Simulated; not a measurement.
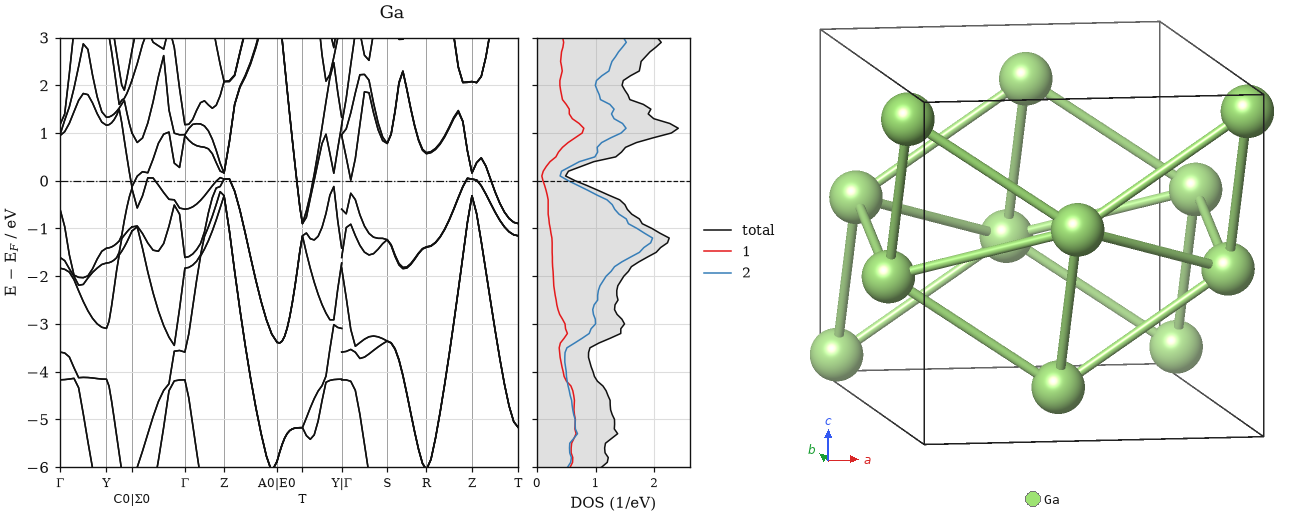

Band structure and density of states, beside the structure. Energies are counted from the Fermi level. The partial curves are projected on Löwdin-orthogonalised atomic shells.

The material is Ga, space group Cmce, 4 atoms in the cell, alpha type.

Computed with an electronic-structure code: DFT PBE, spin-orbit coupling, plane waves, PAW, 10×10×10 k mesh, 600 eV cutoff.

### The numbered curves are projections. Which is which? The candidates: Ga 4p, Ga 4s.

1 is Ga 4s; 2 is Ga 4p.

### Does this material conduct, going by its bands?

A metal: bands cross the Fermi level along this path.

Cost: a run of the calculation behind this (4 atoms in its input, 2 SCF iterations) took 12 min (wall time) on 4 threads (processor not recorded). The program was a development build.
